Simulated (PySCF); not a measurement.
## CH3FOSi: geometry relaxation

CH3FOSi, computed with PBE0-D3(BJ)/def2-SVP geometry optimisation, gas phase (PySCF 2.14.0).

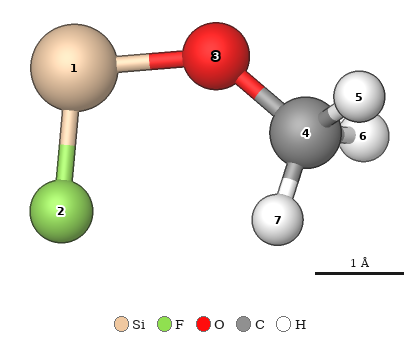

Figure 1. The structure as given in the input (ball-and-stick view, seen at a tilt; atoms are numbered from 1 in the order of the input).

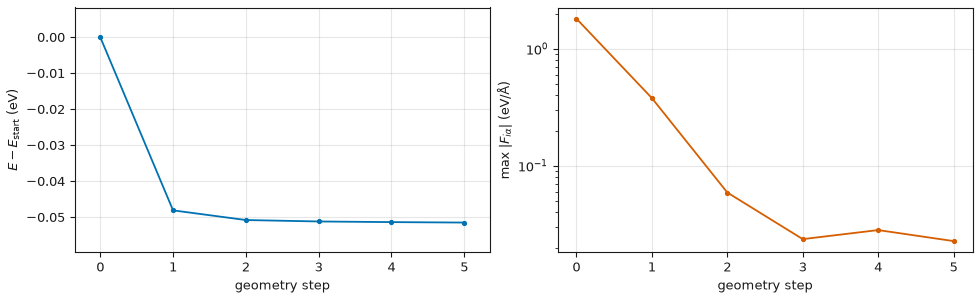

Figure 2. Progress of the relaxation, step by step (steps are counted from 0).

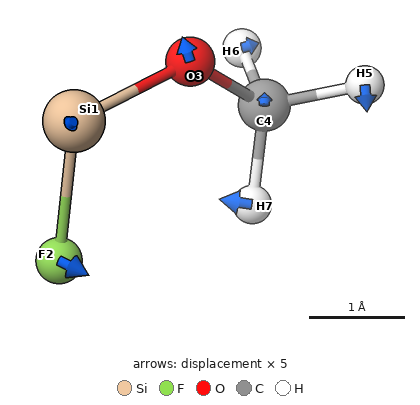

Figure 3. The starting structure with the displacements as blue arrows, magnified 5 times (ball-and-stick view, seen at a tilt). The two geometries are laid on each other by the best rigid fit. The atom that moves furthest after the best rigid fit is F2 (0.075 Å). Largest moves by element: F 0.075 Å, H 0.073 Å, O 0.058 Å, Si 0.033 Å, C 0.030 Å. Among the contacts that change: O3–C4 1.375 → 1.408 Å, C4–H7 1.077 → 1.101 Å, C4–H6 1.118 → 1.101 Å, Si1–O3 1.641 → 1.652 Å. Among the angles that change: Si1–O3–C4 135.1° → 131.9°, O3–C4–H7 114.3° → 111.7°. The energy falls by 0.051 eV in 5 geometry steps. Largest force component: 1.8 eV/Å at the start, 0.023 eV/Å at the end. (Atoms are counted from 1 in the order of the input.)

The input that produced these results follows, with the program's output.

**The input**
```
{"job": {"xc": "PBE0", "basis": "def2-SVP", "d3": "d3bj", "grid": 2, "kind": "geom", "shake": 0.01}, "charge": 0, "multiplicity": 1}
Si     1.614706    -0.952122    -0.788604
F      2.087159     0.603158    -0.463159
O      0.051445    -0.860929    -0.298751
C     -0.734846     0.112257     0.272400
H     -1.264568    -0.332194     1.136028
H     -1.526782     0.403055    -0.461554
H     -0.196496     0.992772     0.580793
```

The first line tells a small driver script what to run in PySCF; the rest is the geometry in Å.

Launched with:
```bash
OMP_NUM_THREADS=1 python <driver script> task.json out
```

**Log**
```
step   0  E = -503.92506269  max force = 0.035285
step   1  E = -503.92683066  max force = 0.007385
step   2  E = -503.92692940  max force = 0.001150
step   3  E = -503.92694405  max force = 0.000459
step   4  E = -503.92695058  max force = 0.000549
step   5  E = -503.92695519  max force = 0.000442
optimisation converged
```

**Trajectory as extended XYZ (Å, eV, eV/Å), 6 frames, from step=0 to step=5**
```
7
Properties=species:S:1:pos:R:3:forces:R:3 step=0 energy=-13712.49941
Si    1.6147   -0.9521   -0.7886    0.2690   0.4017   0.0103
F     2.0872    0.6032   -0.4632    0.0340  -0.2650  -0.0661
O     0.0515   -0.8609   -0.2988    0.5581  -0.8433  -0.3652
C    -0.7349    0.1123    0.2724   -1.8144  -0.2101  -0.1563
H    -1.2646   -0.3322    1.1360    0.0853   0.2136   0.0049
H    -1.5268    0.4031   -0.4616    0.3270   0.0522   0.3640
H    -0.1965    0.9928    0.5808    0.5410   0.6508   0.2085
7
Properties=species:S:1:pos:R:3:forces:R:3 step=1 energy=-13712.54752
Si    1.5883   -0.9340   -0.7976   -0.0883  -0.1714  -0.0126
F     2.1004    0.5602   -0.3562    0.0500   0.1926   0.0533
O     0.0088   -0.8850   -0.3183   -0.0621  -0.0056  -0.0380
C    -0.7971    0.1122    0.2671    0.3797   0.0356   0.0880
H    -1.2919   -0.2960    1.1576   -0.0433  -0.0501   0.0905
H    -1.5701    0.4251   -0.4414   -0.1637   0.0566  -0.1604
H    -0.1982    0.9932    0.5577   -0.0723  -0.0577  -0.0209
7
Properties=species:S:1:pos:R:3:forces:R:3 step=2 energy=-13712.55020
Si    1.5880   -0.9360   -0.7900   -0.0011  -0.0435  -0.0009
F     2.0883    0.5702   -0.3570    0.0113   0.0591   0.0148
O     0.0064   -0.8887   -0.3216   -0.0342  -0.0127  -0.0202
C    -0.7913    0.1113    0.2667    0.0289   0.0060  -0.0003
H    -1.2898   -0.2999    1.1581   -0.0043   0.0044  -0.0054
H    -1.5680    0.4299   -0.4471    0.0065  -0.0067   0.0238
H    -0.1934    0.9889    0.5598   -0.0070  -0.0066  -0.0119
7
Properties=species:S:1:pos:R:3:forces:R:3 step=3 energy=-13712.55060
Si    1.5890   -0.9336   -0.7867    0.0224   0.0119   0.0065
F     2.0785    0.5786   -0.3540   -0.0021  -0.0005  -0.0026
O     0.0050   -0.8919   -0.3256   -0.0236  -0.0195  -0.0160
C    -0.7888    0.1089    0.2655   -0.0162   0.0091   0.0052
H    -1.2866   -0.3011    1.1581    0.0059   0.0028  -0.0071
H    -1.5678    0.4298   -0.4448    0.0100  -0.0106   0.0162
H    -0.1890    0.9851    0.5564    0.0036   0.0067  -0.0023
7
Properties=species:S:1:pos:R:3:forces:R:3 step=4 energy=-13712.55078
Si    1.5906   -0.9280   -0.7865    0.0216   0.0282   0.0088
F     2.0710    0.5867   -0.3489   -0.0071  -0.0237  -0.0092
O     0.0043   -0.8940   -0.3309   -0.0050  -0.0105  -0.0130
C    -0.7874    0.1061    0.2646   -0.0221   0.0092   0.0095
H    -1.2798   -0.3040    1.1598    0.0070   0.0001   0.0011
H    -1.5712    0.4254   -0.4404    0.0023  -0.0077   0.0022
H    -0.1872    0.9836    0.5511    0.0032   0.0043   0.0005
7
Properties=species:S:1:pos:R:3:forces:R:3 step=5 energy=-13712.55090
Si    1.5932   -0.9189   -0.7893    0.0060   0.0207   0.0084
F     2.0657    0.5953   -0.3420   -0.0060  -0.0227  -0.0089
O     0.0047   -0.8945   -0.3376    0.0118   0.0069  -0.0082
C    -0.7870    0.1027    0.2641   -0.0141   0.0007   0.0072
H    -1.2694   -0.3089    1.1639    0.0060  -0.0018   0.0059
H    -1.5785    0.4166   -0.4342   -0.0040  -0.0048  -0.0059
H    -0.1886    0.9835    0.5440    0.0004   0.0011   0.0014
```

**Key numbers**

| quantity | value |
| --- | --- |
| outcome | converged |
| total energy | −503.926955 hartree |
| dipole moment | 1.35 D |
| point group | C1 |
| hardware | 1 CPU thread, shared host |
| wall time | 23 s |
| peak memory | 0.39 GiB |

Hardware used: one thread of Arm Neoverse N1. The machine was shared with other jobs.
